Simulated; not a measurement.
# 4-layer 2H-VS2 (2H stacking) in a perpendicular field, part 3 of 3

What dipole does a perpendicular field induce in the 4-layer 2H-VS2 (2H stacking)? A positive field points along +c.

Plane-wave DFT, PBE-D3(BJ), built-in PAW.

So far, work function, upper face (eV): step 3 (atoms held, field 0) 5.98.

## 6. Single point, field 0.1 V/Å

input.yaml

```yaml
crystal:
  lattice:
    - [3.1355656268, 0.0, 0.0]
    - [-1.5677828134, 2.715479488, 0.0]
    - [0.0, 0.0, 38.4546628709]
  atoms:
    - { symbol: S, position: [0.3333333333, 0.6666666667, 0.2340418386], spin: -0.02 }
    - { symbol: V, position: [0.0, 0.0, 0.2730497031], spin: 0.67 }
    - { symbol: S, position: [0.3333333333, 0.6666666667, 0.3114744813], spin: -0.03 }
    - { symbol: S, position: [0.0, 0.0, 0.385875636], spin: -0.02 }
    - { symbol: V, position: [0.3333333333, 0.6666666667, 0.4244641784], spin: 0.62 }
    - { symbol: S, position: [0.0, 0.0, 0.4629724206], spin: -0.03 }
    - { symbol: S, position: [0.3333333333, 0.6666666667, 0.5370275794], spin: -0.03 }
    - { symbol: V, position: [0.0, 0.0, 0.5755358216], spin: 0.62 }
    - { symbol: S, position: [0.3333333333, 0.6666666667, 0.614124364], spin: -0.02 }
    - { symbol: S, position: [0.0, 0.0, 0.6885255187], spin: -0.03 }
    - { symbol: V, position: [0.3333333333, 0.6666666667, 0.7269502969], spin: 0.67 }
    - { symbol: S, position: [0.0, 0.0, 0.7659581614], spin: -0.02 }
magnetization:
  spin_polarized: true
kpoints:
  mp_grid: { grid: [18, 18, 1] }
  band_path:
    path: [[0, 0, 0], [0.5, 0, 0], [0.33333333, 0.33333333, 0], [0, 0, 0]]
    npoints: 16
hamiltonian:
  xc: pbe
  dispersion: d3bj
scf:
  occupations: { method: fermi_dirac, width: 0.02585 }
  convergence: { dr2_threshold: 1.0e-10 }
efield:
  axis: 3
  dipole_correction: true
  ramp_position: 0.9675
  ramp_width: 0.065
  amplitude: 0.1
output:
  write_potential: true
  write_density: true
  volumetric_format: npy
```

The run is started by

```sh
$ dft run input.yaml --threads 4 --pin off --max-ram 12288MiB --backend cpu --events-out ev --progress --plain --runs-dir out
```

Numbers of over 12 decimals in the logs are rounded to 6 here.

The log of the run:

```text
[...]
Crystal: 12 atoms, lattice volume = 327.425 Å³
Basis set: ecut = 420 eV, 6357 PW (Γ)
Bands: 64, of which v1, the nominal top of the filled ones, is band 50 counted from 1 (49 counted from 0)
Symmetry: 6 space group operations
k-points: 37 of 324 (time reversal used)
[...]
Starting moments: Σ|m| = 2.78 μB on 12 of 12 sites
[...]
k-point 1 ↑: bands = [... 46 lower, 2.4242, 2.8913, 3.2109, 3.6989, 3.8563, 3.9393, 5.8485, 5.8563, ... 10 higher]
  k-point 2 ↑: bands = [... 46 lower, 2.5275, 2.9431, 3.1857, 3.5680, 3.6652, 3.7119, 5.6477, 5.6604, ... 10 higher]
  k-point 36 ↓: bands = [... 46 lower, 1.9187, 1.9265, 4.0081, 4.0588, 4.1136, 4.1374, 5.2276, 5.2280, ... 10 higher]
[key lines of the parts left out:]
SCF converged after 18 iterations
Magnetization: 3.2977 μB (51.6488 up, 48.3512 down)
Free energy (F): -18881.196941 eV
Fermi energy:    3.343838 eV
Dipole field:    D = 0.058484 V/Å  (p = 0.105825 e·Å, saw-weighted, corrected)
```

It took 2.2 min on 4 threads of Arm Neoverse V1, shared host; peak memory 1.9 GiB.

The dipole is 0.106 e·Å.

## 7. Atoms held, field 0.2 V/Å

input.yaml: that of step 6 with these lines changed.

```diff
@@ -36,3 +36,3 @@
   ramp_width: 0.065
-  amplitude: 0.1
+  amplitude: 0.2
 output:
```

The log of the run:

```text
[...]
Crystal: 12 atoms, lattice volume = 327.425 Å³
Basis set: ecut = 420 eV, 6357 PW (Γ)
Bands: 64, of which v1, the nominal top of the filled ones, is band 50 counted from 1 (49 counted from 0)
Symmetry: 6 space group operations
k-points: 37 of 324 (time reversal used)
[...]
Starting moments: Σ|m| = 2.78 μB on 12 of 12 sites
[...]
k-point 1 ↑: bands = [... 46 lower, 2.4236, 2.8907, 3.2105, 3.6983, 3.8557, 3.9386, 5.8473, 5.8553, ... 10 higher]
  k-point 2 ↑: bands = [... 46 lower, 2.5269, 2.9424, 3.1854, 3.5674, 3.6646, 3.7112, 5.6406, 5.6656, ... 10 higher]
  k-point 36 ↓: bands = [... 46 lower, 1.9149, 1.9306, 4.0073, 4.0578, 4.1121, 4.1379, 5.2266, 5.2275, ... 10 higher]
[key lines of the parts left out:]
SCF converged after 18 iterations
Magnetization: 3.2972 μB (51.6486 up, 48.3514 down)
Free energy (F): -18881.212814 eV
Fermi energy:    3.343048 eV
Dipole field:    D = 0.116969 V/Å  (p = 0.211650 e·Å, saw-weighted, corrected)
```

The job ended after 2.2 min (4 threads; peak memory 1.9 GiB; 8.6 min of CPU time).

The dipole is 0.212 e·Å.

## 8. Single point, field 0.3 V/Å

input.yaml: that of step 7 with these lines changed.

```diff
@@ -34,6 +34,8 @@
   dipole_correction: true
-  ramp_position: 0.9675
-  ramp_width: 0.065
-  amplitude: 0.2
+  ramp_position: 0.9656
+  ramp_width: 0.0687
+  amplitude: 0.3
 output:
+  dos: { projected: true, e_range: [-6, 5] }
+  bader: true
   write_potential: true
@@ -41 +43,2 @@
   volumetric_format: npy
+  elf: true
```

The log of the run:

```text
[...]
Crystal: 12 atoms, lattice volume = 327.425 Å³
Basis set: ecut = 420 eV, 6357 PW (Γ)
Bands: 64, of which v1, the nominal top of the filled ones, is band 50 counted from 1 (49 counted from 0)
Symmetry: 6 space group operations
k-points: 37 of 324 (time reversal used)
[...]
Starting moments: Σ|m| = 2.78 μB on 12 of 12 sites
[...]
4      V      1.4050     0.0023     0.7584
     5      S     -0.7031     0.0011     0.0148
     6      S     -0.7031     0.0011     0.0144
     7      V      1.4050     0.0023     0.7559
     8      S     -0.7033     0.0012     0.0154
     9      S     -0.7066     0.0012     0.0211
    10      V      1.4120     0.0023     0.8244
    11      S     -0.6900     0.0012     0.0264
  estimated error of the sums over rays = 8.1e-4 e
[key lines of the parts left out:]
SCF converged after 18 iterations
Magnetization: 3.2965 μB (51.6483 up, 48.3517 down)
Free energy (F): -18881.239271 eV
Fermi energy:    3.341965 eV
Dipole field:    D = 0.175458 V/Å  (p = 0.317485 e·Å, saw-weighted, corrected)
```

Elapsed: 2.6 min, on 4 threads; peak memory 1.9 GiB; 10 min of CPU time.

The dipole is 0.317 e·Å.

## 9. Response, atoms held

This step: plane-wave DFT, PBE-D3(BJ), built-in PAW; response to a field along the normal, atoms held.

The dipoles give the slope, and the difference of two potentials shows where the field is screened.

Numbers from this step:

* equivalent conductor thickness p/(ε₀AE): 22.49 Å
* distance between the outer atoms: 20.45 Å

Table of dipole of the cell by applied field:

```
applied field (V/Å)  dipole of the cell (e·Å)
             -0.050                   -0.0529
              0.000                    2.3e-6
              0.050                    0.0529
              0.100                     0.106
              0.200                     0.212
              0.300                     0.317
```

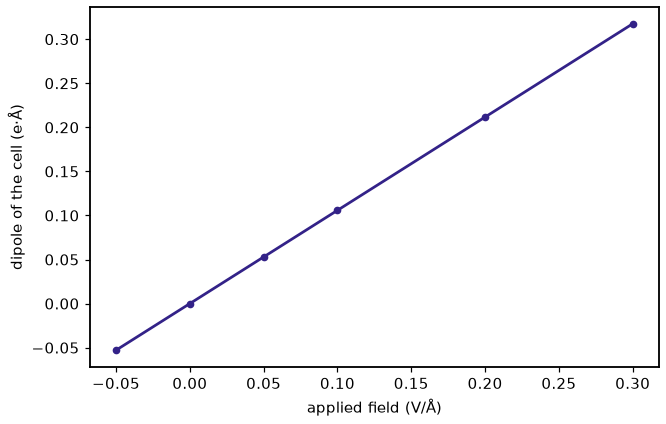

Dipole of the cell, plotted against applied field.

The total moment stays at 3.30 μB for applied field from -0.05 to 0.3 V/Å.

Local field over the applied field, running mean. From the potentials at -0.05 and 0.05 V/Å; running mean over 2.5 Å. The local field over applied field by z:

```
z (Å)  local field over applied field
    6                           0.971
    8                           0.485
   10                          0.0318
   12                        -0.00566
   14                         0.00522
   16                          8.2e-4
   18                         0.00217
   20                         0.00304
   22                          8.0e-4
   24                         0.00445
   26                        -0.00238
   28                          0.0138
   30                           0.323
   32                           0.929
   34                           0.999
```

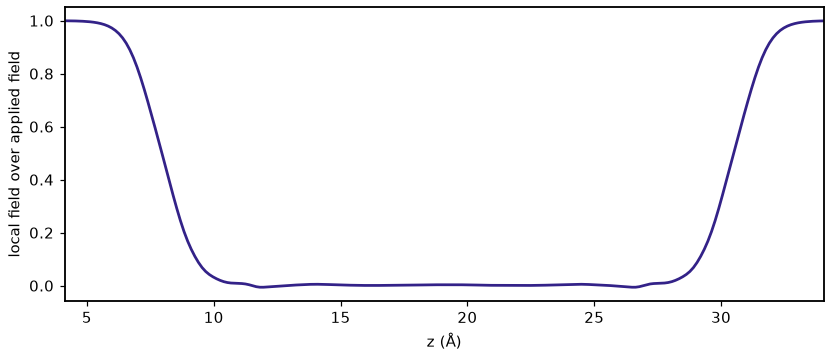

Local field over applied field, plotted against z.

Electrons, planar mean, per unit field. The induced electron density by z:

```
z (Å)  induced electron density (e/Å³ per V/Å)
    6                                   1.3e-4
    8                                  0.00370
   10                                 -0.00107
   12                                   4.4e-5
   14                                   5.6e-5
   16                                  -3.0e-5
   18                                   1.7e-6
   20                                   2.8e-5
   22                                  -3.9e-5
   24                                  -2.3e-5
   26                                   8.1e-5
   28                                 -0.00122
   30                                 -0.00236
   32                                  -3.4e-4
   34                                  -3.6e-6
```

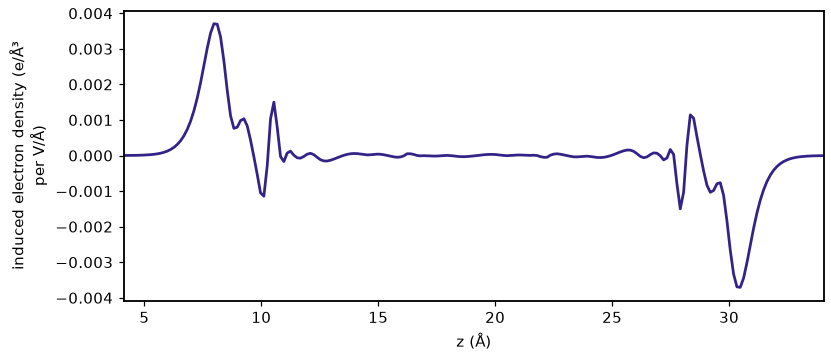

Induced electron density against z.

By hand: between -0.05 and 0.05 V/Å the dipole changes by 0.1058 e·Å, a slope of 1.058 e·Å²/V. A perfect conductor of thickness t has p = ε₀AEt, so t = 180.95 × 1.058 / 8.515 = 22.49 Å (e/ε₀ = 180.95 V·Å, A in Å²).

The induced dipole is that of a conductor 22.49 Å thick.

## 10. The same run with other settings: basis.ecutwfc = "58.8 Ry"

This step: plane-wave DFT, PBE-D3(BJ), built-in PAW.

A run with a changed input: it repeats the earlier run at 0.05 V/Å with basis.ecutwfc to 58.8 Ry.

input.yaml: that of step 8 with these lines changed.

```diff
@@ -34,8 +34,6 @@
   dipole_correction: true
-  ramp_position: 0.9656
-  ramp_width: 0.0687
-  amplitude: 0.3
+  ramp_position: 0.97
+  ramp_width: 0.06
+  amplitude: 0.05
 output:
-  dos: { projected: true, e_range: [-6, 5] }
-  bader: true
   write_potential: true
@@ -43,2 +41,3 @@
   volumetric_format: npy
-  elf: true
+basis:
+  ecutwfc: "58.8 Ry"
```

The log of the run:

```text
[...]
Crystal: 12 atoms, lattice volume = 327.425 Å³
Basis set: ecut = 800.014756 eV, 16875 PW (Γ)
Bands: 64, of which v1, the nominal top of the filled ones, is band 50 counted from 1 (49 counted from 0)
Symmetry: 6 space group operations
k-points: 37 of 324 (time reversal used)
[...]
Starting moments: Σ|m| = 2.78 μB on 12 of 12 sites
[...]
SCF iter   1: F=—  HF=-18877.905870 eV  |F-HF|=—  |Δ(HF+E_count)|=         —  Δρ=2.92e-2 (↑2.92e-2 ↓1.74e-2)  dr2=7.77e0  dr2_m=3.72e-1  M=0.960 μB ∫|m|=1.294 μB  β_m=0.50  ethr=3.10e-3  p=0.053 e·Å  D=2.95e-2 V/Å  ΔV_dip=-1.14 eV  dr2_dipole=6.22e-5  V_vac-E_F(+/−)=6.81/6.16 eV  ⟨swp⟩=7.6  Hψ=20720  notcnv=0
[...]
SCF iter  18: F=-18881.206779 eV  HF=-18881.206779 eV  |F-HF|=7.28e-11  |Δ(HF+E_count)|=  3.64e-12  Δρ=2.05e-8 (↑2.05e-8 ↓1.57e-8)  dr2=2.10e-11  dr2_m=7.42e-14  M=3.298 μB ∫|m|=3.899 μB  ethr=1.00e-12  p=0.053 e·Å  D=2.92e-2 V/Å  ΔV_dip=-1.12 eV  dr2_dipole=2.34e-15  V_vac-E_F(+/−)=6.29/5.64 eV  ⟨swp⟩=9.4  Hψ=15581  notcnv=0
SCF 1 converged in 18 iterations: F = -18881.206779 eV  dr2 = 2.10e-11
[...]
SCF converged after 18 iterations
Magnetization: 3.2984 μB (51.6492 up, 48.3508 down)
Absolute magnetization: 3.8997 μB (∫|ρ↑−ρ↓|, with the PAW one-centre terms)
[...]
Per-site moments (μB) at R_I (Å): [(-0.021237, 0.969801), (0.702132, 0.963926), (-0.025321, 0.963926), (-0.025352, 0.965571), (0.654781, 0.964764), (-0.026096, 0.964764), (-0.026114, 0.964764), (0.654432, 0.964764), (-0.025328, 0.965571), (-0.025683, 0.963926), (0.704858, 0.963926), (-0.021087, 0.969801)]
Free energy (F): -18881.206779 eV
[...]
Internal energy: -18881.197727 eV  (E = F + TS)
E sigma→0 (E₀):  -18881.202253 eV
Entropy (-TS):   -0.009052 eV (-0.754 meV/atom)
Fermi energy:    3.343773 eV
Dipole field:    D = 0.029241 V/Å  (p = 0.052911 e·Å, saw-weighted, corrected)
Work function:   not extracted (applied field tilts the vacuum); planar V_es + V_field profile in the machine report
[...]
--- Band table (eV; the first three rows and the last of 74) ---
  k-point 0 ↑: bands = [... 46 lower, 2.3022, 2.8316, 3.2143, 3.7301, 3.9154, 4.0150, 5.9221, 5.9221, ... 10 higher]
  k-point 1 ↑: bands = [... 46 lower, 2.4240, 2.8911, 3.2104, 3.6986, 3.8559, 3.9389, 5.8483, 5.8561, ... 10 higher]
  k-point 2 ↑: bands = [... 46 lower, 2.5273, 2.9428, 3.1853, 3.5676, 3.6648, 3.7115, 5.6505, 5.6570, ... 10 higher]
  k-point 36 ↓: bands = [... 46 lower, 1.9204, 1.9243, 4.0082, 4.0589, 4.1138, 4.1371, 5.2278, 5.2280, ... 10 higher]
```

Run time: 5.9 min. Hardware: 4 threads; peak memory 4.4 GiB.

This step gave:

| Item | Value |
| --- | --- |
| energy at zero smearing | -18881.2023 eV |
| total moment | 3.298 μB |
| dipole along the normal | 0.05291 e·Å |

Deep bands are left out, so band numbers here count from the lowest band kept and differ from the log's. Electronic bands along the path, in eV, zero at the Fermi level; # counts the bands kept:

```
point  up #25  up #26  up #27  up #28  down #25  down #26  down #27  down #28
    Γ   -0.13    0.39    0.57    0.67      0.68      1.03      1.29      1.42
    M   -0.84   -0.74   -0.66   -0.60     -0.20     -0.07      0.04      0.10
    K   -0.05   -0.02    0.02    0.07      0.66      0.72      0.77      0.79
    Γ   -0.13    0.39    0.57    0.67      0.68      1.03      1.29      1.42
```

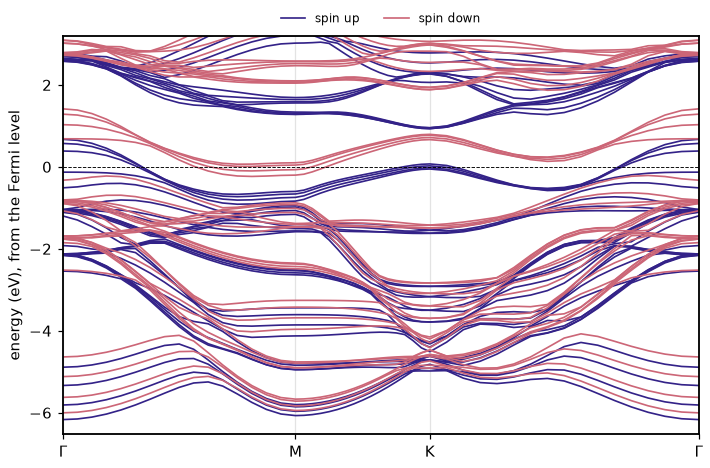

Electronic bands along the path; the two colours are the two spins.

| quantity | this run | earlier run | difference |
| --- | --- | --- | --- |
| dipole along the normal (e·Å) | 0.05291 | 0.05291 | -1.1e-6 |
| total moment (μB) | 3.298 | 3.298 | 6.5e-4 |

Nothing in the table moves by 0.01 in its unit (for the dipole 0.5 % and 5e-5 e·Å).

## 11. A changed input

Another changed input: it repeats the earlier run at 0.05 V/Å with scf.lower_state_search to off, scf.occupations.method from fermi_dirac to cold and scf.occupations.width from 0.02585 to 0.01.

input.yaml: that of step 10 with these lines changed.

```diff
@@ -29,4 +29,5 @@
 scf:
-  occupations: { method: fermi_dirac, width: 0.02585 }
+  occupations: { method: cold, width: 0.01 }
   convergence: { dr2_threshold: 1.0e-10 }
+  lower_state_search: "off"
 efield:
@@ -41,3 +42 @@
   volumetric_format: npy
-basis:
-  ecutwfc: "58.8 Ry"
```

The log of the run:

```text
[...]
Crystal: 12 atoms, lattice volume = 327.425 Å³
Basis set: ecut = 420 eV, 6357 PW (Γ)
Bands: 64, of which v1, the nominal top of the filled ones, is band 50 counted from 1 (49 counted from 0)
Symmetry: 6 space group operations
k-points: 37 of 324 (time reversal used)
[...]
Starting moments: Σ|m| = 2.78 μB on 12 of 12 sites
[...]
SCF iter   1: F=—  HF=-18883.359387 eV  |F-HF|=—  |Δ(HF+E_count)|=         —  Δρ=2.66e-2 (↑2.66e-2 ↓1.88e-2)  dr2=7.89e0  dr2_m=1.82e-1  M=1.905 μB ∫|m|=2.243 μB  β_m=0.30  ethr=3.10e-3  p=0.053 e·Å  D=2.95e-2 V/Å  ΔV_dip=-1.14 eV  dr2_dipole=6.66e-8  V_vac-E_F(+/−)=7.86/7.23 eV  ⟨swp⟩=7.6  Hψ=20656  notcnv=0
[...]
SCF iter  13: F=—  HF=-18881.183599 eV  |F-HF|=—  |Δ(HF+E_count)|=   2.47e-3  S|Δr|=    0.00e0  Δρ=7.37e-4 (↑7.37e-4 ↓2.97e-4)  dr2=7.91e-3  dr2_m=4.21e-4  M=3.247 μB ∫|m|=3.754 μB  β_m=1.20  ethr=1.55e-6  p=0.053 e·Å  D=2.93e-2 V/Å  ΔV_dip=-1.13 eV  dr2_dipole=2.93e-5  V_vac-E_F(+/−)=6.28/5.63 eV  ⟨swp⟩=2.1  Hψ=6111  notcnv=0  defer=554
[...]
spin-set hold released at iteration 13 (site moments contracting): the magnetisation degrees of freedom join the quasi-Newton model from the next iteration; the mixer history was flushed
SCF iter  14: F=—  HF=-18881.184960 eV  |F-HF|=—  |Δ(HF+E_count)|=   1.36e-3  S|Δr|=    0.00e0  Δρ=2.87e-4 (↑2.87e-4 ↓2.10e-4)  dr2=1.26e-3  dr2_m=5.32e-5  M=3.255 μB ∫|m|=3.790 μB  β_m=0.61  ethr=1.55e-6  p=0.053 e·Å  D=2.93e-2 V/Å  ΔV_dip=-1.13 eV  dr2_dipole=9.55e-6  V_vac-E_F(+/−)=6.28/5.64 eV  ⟨swp⟩=2.4  Hψ=6821  notcnv=0  defer=544
[...]
SCF iter  28: F=-18881.188521 eV  HF=-18881.188521 eV  |F-HF|=3.64e-12  |Δ(HF+E_count)|=  3.27e-11  S|Δr|=    0.00e0  Δρ=2.10e-8 (↑2.01e-8 ↓2.10e-8)  dr2=1.34e-11  dr2_m=9.84e-13  M=3.343 μB ∫|m|=3.952 μB  ethr=1.00e-12  p=0.053 e·Å  D=2.92e-2 V/Å  ΔV_dip=-1.12 eV  dr2_dipole=4.22e-14  V_vac-E_F(+/−)=6.27/5.63 eV  ⟨swp⟩=9.4  Hψ=16442  notcnv=0
SCF 1 converged in 28 iterations: F = -18881.188521 eV  dr2 = 1.34e-11
[...]
this state was not tested for a lower state beside it, because cold or Methfessel-Paxton smearing, or corrected tetrahedra, fill the levels in a way that the test cannot read (fill_not_monotonic; see scf.lower_state_search)
SCF converged after 28 iterations
Magnetization: 3.3435 μB (51.6717 up, 48.3283 down)
Absolute magnetization: 3.9523 μB (∫|ρ↑−ρ↓|, with the PAW one-centre terms)
[...]
Per-site moments (μB) at R_I (Å): [(-0.021530, 0.969801), (0.710105, 0.963926), (-0.025468, 0.963926), (-0.025621, 0.965571), (0.665277, 0.964764), (-0.026893, 0.964764), (-0.026889, 0.964764), (0.664550, 0.964764), (-0.025614, 0.965571), (-0.025881, 0.963926), (0.713095, 0.963926), (-0.021389, 0.969801)]
Free energy (F): -18881.188521 eV
[...]
Internal energy: -18881.188526 eV  (E = F + TS)
E sigma→0 (E₀):  -18881.188522 eV
Entropy (-TS):   0.000005 eV (0.000 meV/atom)
Fermi energy:    3.351998 eV
Dipole field:    D = 0.029241 V/Å  (p = 0.052911 e·Å, saw-weighted, corrected)
Work function:   not extracted (applied field tilts the vacuum); planar V_es + V_field profile in the machine report
[...]
--- Band table (eV; the first three rows and the last of 74) ---
  k-point 0 ↑: bands = [... 46 lower, 2.3014, 2.8310, 3.2116, 3.7288, 3.9133, 4.0136, 5.9229, 5.9229, ... 10 higher]
  k-point 1 ↑: bands = [... 46 lower, 2.4235, 2.8904, 3.2077, 3.6974, 3.8539, 3.9375, 5.8490, 5.8563, ... 10 higher]
  k-point 2 ↑: bands = [... 46 lower, 2.5270, 2.9420, 3.1825, 3.5665, 3.6629, 3.7102, 5.6499, 5.6563, ... 10 higher]
  k-point 36 ↓: bands = [... 46 lower, 1.9220, 1.9257, 4.0196, 4.0686, 4.1213, 4.1464, 5.2346, 5.2350, ... 10 higher]
```

Wall time 2.3 min (4 threads); peak memory 1.9 GiB.

This step gave:

- total moment: 3.343 μB

Deep bands are left out, so band numbers here count from the lowest band kept and differ from the log's. Electronic bands along the path, in eV, zero at the Fermi level; # counts the bands kept:

```
point  up #25  up #26  up #27  up #28  down #25  down #26  down #27  down #28
    Γ   -0.14    0.38    0.56    0.66      0.68      1.03      1.28      1.41
    M   -0.85   -0.76   -0.67   -0.61     -0.20     -0.07      0.04      0.10
    K   -0.06   -0.03    0.01    0.06      0.67      0.72      0.77      0.79
    Γ   -0.14    0.38    0.56    0.66      0.68      1.03      1.28      1.41
```

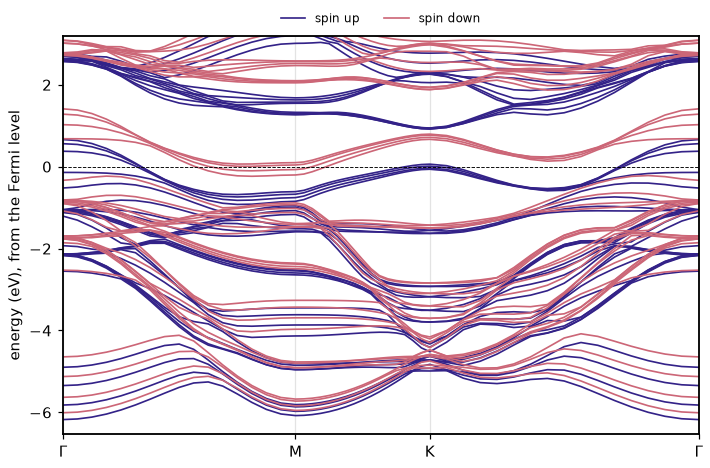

Electronic bands along the path; the two colours are the two spins.

| quantity | this run | earlier run | difference |
| --- | --- | --- | --- |
| dipole along the normal (e·Å) | 0.05291 | 0.05291 | -9.6e-7 |
| total moment (μB) | 3.343 | 3.298 | 0.046 |

What moves beyond 0.01 in its unit (for the dipole 0.5 % and 5e-5 e·Å): total moment (+0.0457 μB).

## 12. Results

```yaml
gap_without_field: none
work_function_upper_face: 5.98 eV
equivalent_conductor_thickness_atoms_held: 22.5 Å
```

What this shows: The induced dipole equals that of a perfect conductor 22.49 Å thick, while the outer atoms lie 20.45 Å apart. There is no gap over 0.03 eV, with or without the field. For an open d or f shell that can be the fault of a semilocal functional without a Hubbard term. The magnetic order is the one reached from the typed start; other orders were not compared.

[Logs are printed without paths, hosts, clocks, repeated set-up lines and the standing remarks that a program may print on its own settings, such as how far it seeks lower states.]

[Hosts, paths, dates, database ids (printed as entryN), source tags and the programs' standing remarks are cut or masked in the printed files.]

[Maps of the electrostatic potential energy from the program leave out the sawtooth potential of an applied field or a dipole correction, so their vacuum need not be flat; planar profiles and work functions include it.]
